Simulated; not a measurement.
The infrared spectrum computed for CsH (model cell, started as NiAs type), space group P6_3/mmc.

Method: DFT PBEsol, scalar-relativistic, plane waves, PAW. Run with cutoff 420 eV, 6×6×4 k-mesh, fixed occupations. Spin-orbit coupling is left out, which can matter for the heavy elements here. The starting cell was built on a prototype and not taken from a measurement, so the phase need not exist.

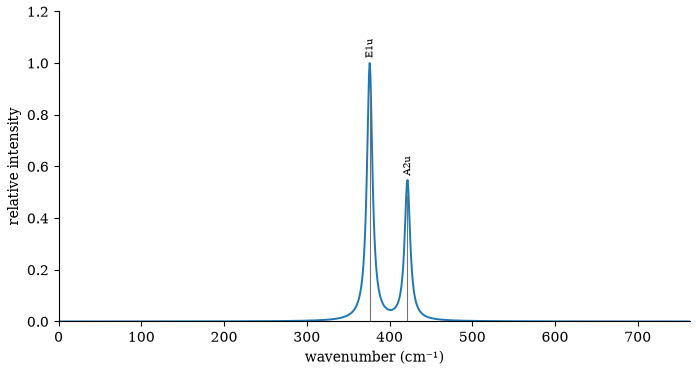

The infrared spectrum, broadened with Lorentzians of width 8 cm⁻¹; bars mark the lines.

Q: What does this show?

4 atoms give 9 optical modes at Γ; symmetry groups them and decides which can show, and 2 distinct lines are stronger than 1 % of the strongest. The crystal has an inversion centre, so only odd (u) modes absorb infrared light. The infrared spectrum is led by the line at 376 cm⁻¹ (E1u), followed by 422 (A2u).

Transverse modes. Lines of the infrared spectrum (strongest = 100):

```csv
position (cm⁻¹),label,relative intensity
28,E2u,0.0
81,B2u,0.0
376,E1u,100
422,A2u,54
473,E2g,0.0
715,B1g,0.0
```

Measured cost: 2.6 min on 4 threads of Arm Neoverse V1, shared host (DFPT phonons and Raman tensors, PBEsol, CsH, 4 atoms, k-mesh 6×6×4, cutoff 420 eV).

[Logs are printed without paths, hosts, clocks, repeated set-up lines and the standing remarks that a program may print on its own settings, such as how far it seeks lower states.]

[Hosts, paths, dates, database ids (printed as entryN), source tags and the programs' standing remarks are cut or masked in the printed files.]
